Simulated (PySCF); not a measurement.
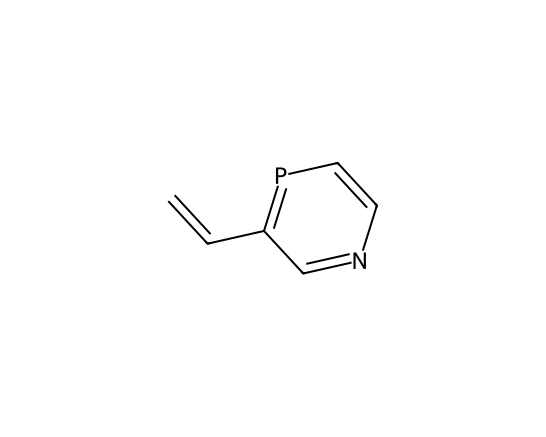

Question: Write the SMILES.

Answer: C=Cc1cnccp1

Question: What is the molecular formula?

Answer: C6H6NP.

Question: An optimisation with GFN2-xTB gave a structure of which point group?

Answer: Cs. Other conformers may differ.

More results for the same structure follow; atom numbers are the same in all pictures, views and colours differ. Computed geometry: GFN2-xTB optimisation. No frequency run is at hand to confirm it as a minimum.

**Dipole moment**

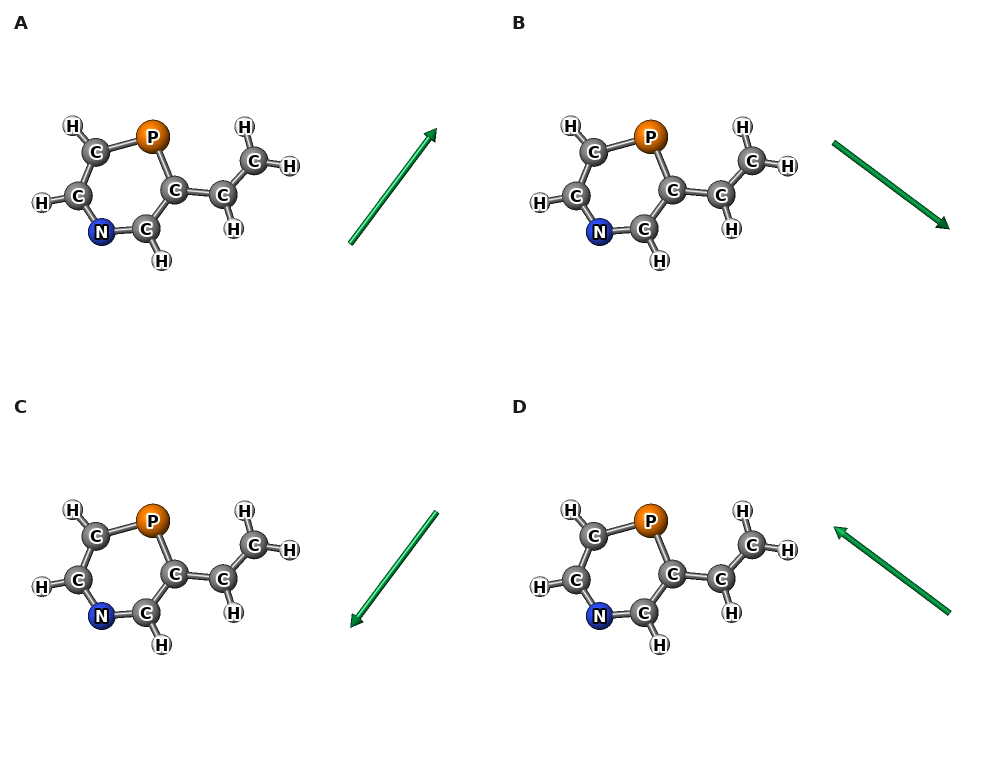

The same molecule four times, each with an arrow. No frequency run is at hand to confirm it as a minimum. Properties computed with B3LYP/pcJ-1, gas phase (PySCF 2.14.0).

Question: Which arrow points along the dipole moment, from the negative to the positive end?

Answer: A. The dipole moment is 1.17 D.

**Spin–spin coupling**

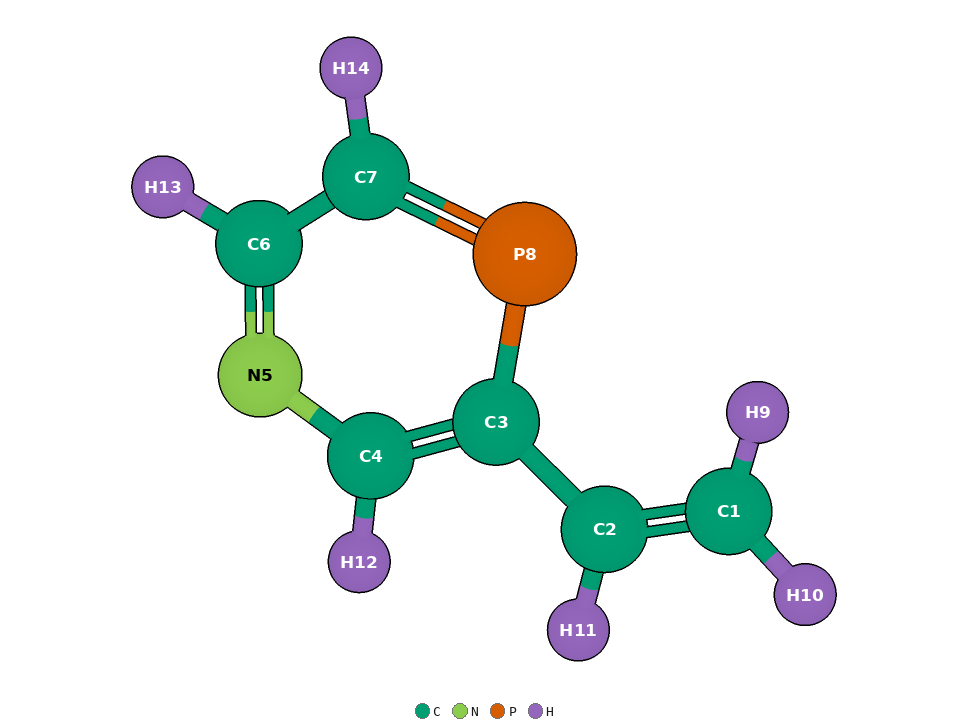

No frequency run is at hand to confirm it as a minimum. Properties computed with B3LYP/pcJ-1 indirect spin-spin coupling, non-relativistic, gas phase (PySCF 2.14.0). Isotopes: 13C, 1H, 15N, 31P.

Give the spin–spin coupling constants of these pairs, with the number of bonds between them: C3/P8, C4/N5, N5/C6, C7/P8, C2/P8, C3/N5, C4/P8, N5/H13, P8/H14, C2/N5, P8/H13, P8/H12.

```csv
pair,bonds apart,J (Hz)
"C3, P8",1,−67.4
"C4, N5",1,−2.7
"N5, C6",1,−2.0
"C7, P8",1,−67.4
"C2, P8",2,19.2
"C3, N5",2,2.1
"C4, P8",2,−10.0
"N5, H13",2,−12.5
"P8, H14",2,43.8
"C2, N5",3,−1.4
"P8, H13",3,6.6
"P8, H12",3,3.0
```

**Quadrupole coupling**

No frequency run is at hand to confirm it as a minimum. Electric field gradients from the ground-state density, B3LYP/pcJ-1 (PySCF 2.14.0), non-relativistic apart from any core potentials.

Give the largest field-gradient component, the quadrupole coupling constant and the asymmetry for 14N at N5 (Q = 20.44 mb), 2H at H9 (Q = 2.86 mb), 2H at H10 (Q = 2.86 mb).

```
atom  V_zz (a.u.)  e²qQ/h (MHz)     η
  N5       −1.166         −5.60  0.39
  H9        0.316         0.212  0.08
 H10        0.327         0.220  0.06
```

The geometry is semi-empirical. Around P such bond lengths and angles can be off by a tenth of an ångström or more and by several degrees, and values that hang on the shape move with them.

Run time: the B3LYP/pcJ-1 indirect spin-spin coupling run behind this (14 atoms in its input) needed 2 min on one thread (processor not recorded).
